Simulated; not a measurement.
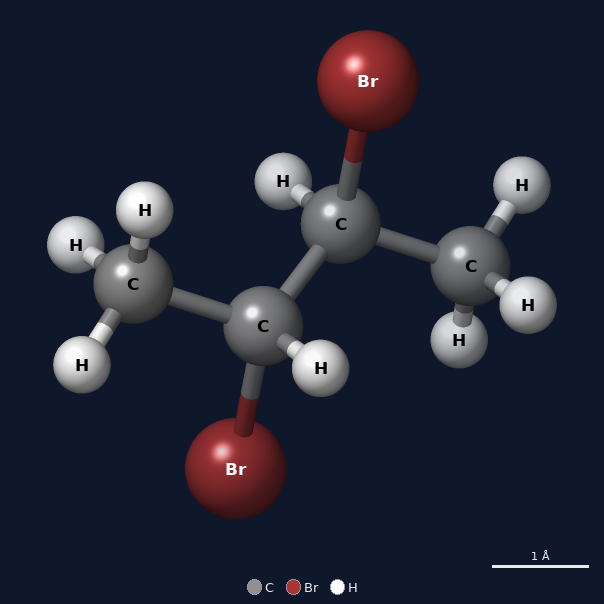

Starting geometry of the run.

Input:

```yaml
crystal:
  periodic: [false, false, false]
  atoms:
    - {symbol: C, position_ang: [-0.092909, 0.324338, 1.930690]}
    - {symbol: C, position_ang: [0.313417, -0.303964, 0.619977]}
    - {symbol: Br, position_ang: [2.272297, -0.118049, 0.451685]}
    - {symbol: C, position_ang: [-0.313257, 0.304158, -0.620032]}
    - {symbol: C, position_ang: [0.092762, -0.324580, -1.930632]}
    - {symbol: Br, position_ang: [-2.272198, 0.119044, -0.451643]}
    - {symbol: H, position_ang: [0.107447, 1.397666, 1.924586]}
    - {symbol: H, position_ang: [-1.159670, 0.170896, 2.101408]}
    - {symbol: H, position_ang: [0.460847, -0.123884, 2.755062]}
    - {symbol: H, position_ang: [0.152193, -1.382425, 0.624599]}
    - {symbol: H, position_ang: [-0.151632, 1.382558, -0.624895]}
    - {symbol: H, position_ang: [-0.108348, -1.397768, -1.924409]}
    - {symbol: H, position_ang: [1.159645, -0.171893, -2.101278]}
    - {symbol: H, position_ang: [-0.460603, 0.123914, -2.755118]}
basis:
  gaussian: {orbitals: def2-SVP}
hamiltonian: {xc: {name: revPBE}}
md: {timestep: 1 fs, n_steps: 50, ensemble: nve, temperature: 700, initial_velocities: maxwell_boltzmann, seed: 100}
```

It was started with:

```sh
dft run in.yaml --threads 2 --pin off --events-out ev --progress --plain --max-ram 31744MiB --backend cpu
```

Result (its end):

```
mean field -144337.77793497 eV, -5304.3155034504 hartree, gradient 2.3e-5 eV, S^2 0.000000; 1 other end points of the search recorded, 0 dependent functions left out
the calculation of the forces begins
reference -144337.77798373 eV, -5304.3155052424 hartree; 51, 51 occupied and 109, 109 virtual orbitals, 1786 factors
md step    50: t =    50.00 fs  T =   426.7 K  F+E_penalty+E_count = -144337.77793497 eV  E_kin = 0.661919 eV  conserved = -144337.11601576 eV  (32 SCF iters)
Total energy: -144337.77798373 eV, -5304.3155052424 hartree
Atom 0 at    -0.110626     0.320594     1.976734 Å, force    -1.376104    -0.885446    -0.054838 eV/Å
Atom 1 at     0.290090    -0.321196     0.591692 Å, force     0.510502     0.540092     0.680092 eV/Å
Atom 2 at     2.348861    -0.112147     0.477876 Å, force    -0.369691    -0.065537    -0.059807 eV/Å
Atom 3 at    -0.271213     0.279272    -0.707252 Å, force     0.144997     0.656909     0.143793 eV/Å
Atom 4 at     0.140758    -0.385267    -2.052553 Å, force     0.231787    -1.084674     0.746078 eV/Å
Atom 5 at    -2.358147     0.132573    -0.445326 Å, force     0.804123     0.107785    -0.418743 eV/Å
Atom 6 at     0.192518     1.376054     2.231624 Å, force     0.004645    -0.551490    -0.712888 eV/Å
Atom 7 at    -1.267635     0.234217     2.114943 Å, force     1.562405     0.171634    -0.268666 eV/Å
Atom 8 at     0.333392    -0.351733     2.741621 Å, force    -0.010464     0.216229     0.095457 eV/Å
Atom 9 at     0.193263    -1.444398     0.616476 Å, force    -0.164117     0.705103    -0.008604 eV/Å
Atom 10 at    -0.038727     1.423465    -0.743526 Å, force    -0.591652    -1.560440     0.056796 eV/Å
Atom 11 at     0.125472    -1.575440    -2.099296 Å, force    -0.044544     2.231081     0.253895 eV/Å
Atom 12 at     1.133159     0.018599    -2.361586 Å, force     0.106201    -0.418386     0.355953 eV/Å
Atom 13 at    -0.511459     0.047547    -2.796785 Å, force    -0.808089    -0.062859    -0.808516 eV/Å
Dipole moment:     0.011363    -0.004540    -0.043892 e Å
```

Self-consistency was reached.

Time and hardware: the run behind this (14 atoms in its input) took 2.6 min (wall time) on 2 threads of AMD EPYC 7R13. The host was shared, and the program was a development build.
